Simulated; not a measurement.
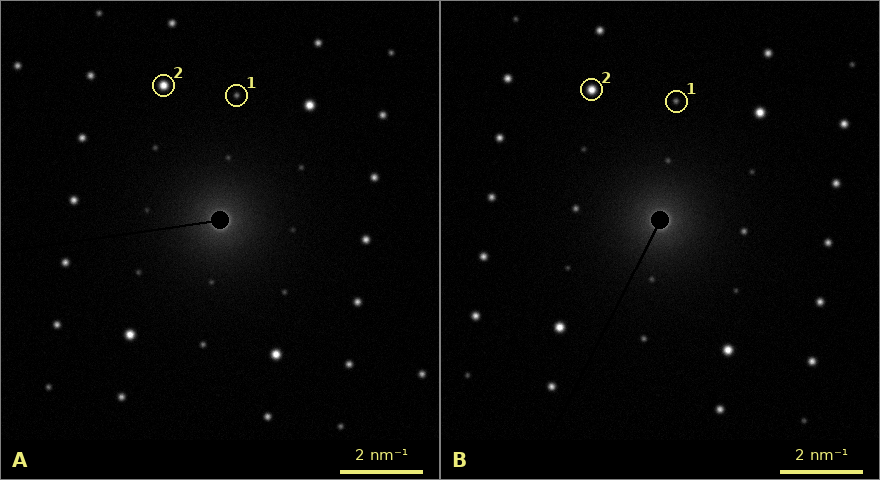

Kinematic electron diffraction patterns (300 kV, B = 0.5 Å², same scale) along [100] of the run's own cell, for the start and the end of one relaxation of SiSn2 with DFT PBE, scalar-relativistic, plane waves, PAW. k mesh 10×6×8. The start is a generated model structure, and the relaxation ends in the nearest stationary point of its symmetry, not necessarily the ground state. Spot 1 is 0 -2 0 and spot 2 is 0 -2 -1 in both.

Start structure:

```
CELL_PARAMETERS angstrom
4.60363 0.00000 0.00000
0.00000 6.80516 0.00000
-2.01896 0.00000 4.80278
ATOMIC_POSITIONS crystal
Si 0.99229 0.82188 0.01479
Si 0.99229 0.17812 0.01479
Sn 0.64685 0.00000 0.37609
Sn 0.72604 0.50000 0.24527
Sn 0.32066 0.27214 0.67508
Sn 0.32066 0.72786 0.67508
```

**Which pattern belongs to the start structure, and which to the relaxed one?**

B is the start: its cell gives d(1) = 3.403 Å, d(2) = 2.776 Å and an angle of 35.3°. A is the relaxed structure, with d(1) = 3.243 Å (-4.7 %), d(2) = 2.798 Å (+0.8 %) and 30.4°.

**Name reflections whose intensity changes strongly on relaxation.**

0 0 2 goes from 16 to 29 % of the strongest spot.

**Summarise the relaxation behind the change.**

The volume changed by +2.5 % to 25.70 Å³ an atom; with the mean shift removed, the atoms moved by up to 0.28 Å relative to the cell; the space group stayed Pm (No. 6); the free energy fell by 24 meV an atom. Relaxed cell: a = 4.297 Å, b = 6.485 Å, c = 5.849 Å, α = 90.00°, β = 108.95°, γ = 90.00°.

Timing: the PBE cell relaxation behind this (6 atoms in its input) took 12 min of wall time on one thread of Intel Xeon 6975P-C (Granite Rapids), with a peak memory of 0.96 GiB. The command was `dft run input.yaml --threads 1 --pin off --max-ram 2560MiB --backend cpu --events-out ev --progress --plain --runs-dir out`. The host was shared, so the time is rough. The program was a development build.
